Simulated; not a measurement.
## Electronic structure of AlBrClF2H in real space

```tsv
atom	x (Å)	y (Å)	z (Å)
Al	-0.5275	-0.1629	-0.3822
Br	1.6556	-1.0187	0.2746
F	-0.5293	0.2493	-1.9657
F	-1.7200	-1.0891	0.2483
H	1.1513	0.4512	0.8920
Cl	-0.0301	1.5702	0.9331
```

A transition-state structure; geometry: PBE0-D4/def2-TZVP.

Theory: RKS PBE0-D4/def2-TZVPP.

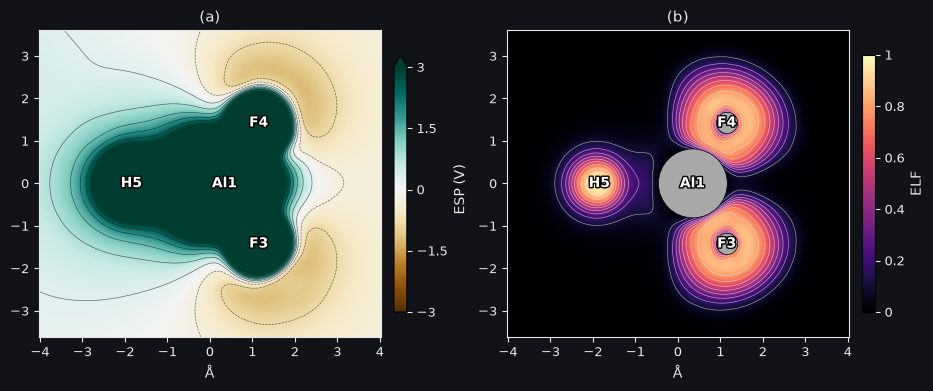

Figure 1. (a) molecular electrostatic potential; (b) ELF on the plane of atoms F3, Al1 and F4. Grey discs cover the atomic cores in the ELF map.

### What do the fields say about this system?

The section cuts through Al, F and H sites. Al–F (1.64 Å): the ELF peaks at about 0.85 in the valence shell of F, 0.6 Å from its nucleus, and is about 0.35 at the midpoint. The ELF also peaks beside F3 and F4, away from the bonds: lone-pair regions. In this plane, outside the dense part of the molecule, the potential is most negative (−1.3 V) near F3 and F4.

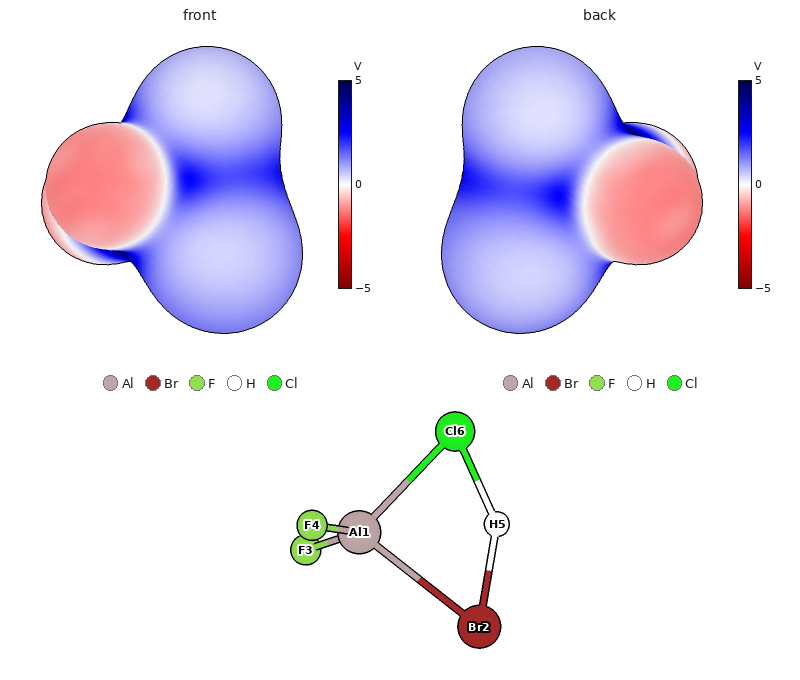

Figure 2. The electrostatic potential painted on the density surface at 0.004 e/bohr³, seen from the front and from behind; the colour scale runs from red (negative) to blue (positive). The bare structure is drawn below in the same view.

### Which sites attract a positive test charge, and which a negative one?

A positive charge is drawn to the negative regions and a negative charge to the positive ones. The most negative region (about −1.2 V, or −28 kcal/mol for a unit charge) lies over F3 and F4, the most positive (about +4.6 V, or +106 kcal/mol for a unit charge) over Al1.

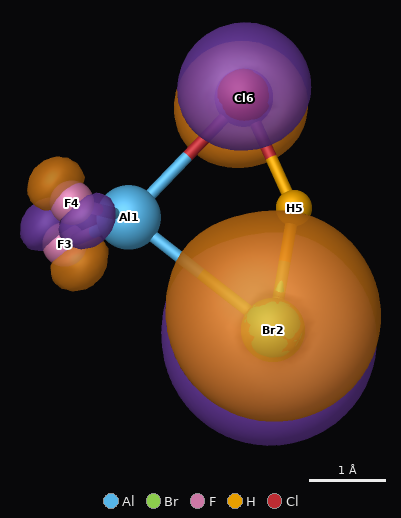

Figure 3. One frontier orbital at ±0.08 Å⁻³ᐟ² (orange and purple are the two phases), seen at a tilt.

### Which orbital is it: HOMO or LUMO?

The HOMO, at −9.70 eV. By Hirshfeld shares it lies mainly on Br2 (about 80 %) and Cl6 (about 10 %); largely a lone pair of Br2.

Time and hardware: a run of the PBE0-D4/def2-TZVPP calculation behind this (6 atoms in its input) took 3.1 s on 4 threads of Arm Neoverse V1. Launch command: `dft run in.yaml --threads 4 --pin off --events-out ev --progress --plain --max-ram 9574MiB`. The host was shared, so the time is rough. The program was a development build.
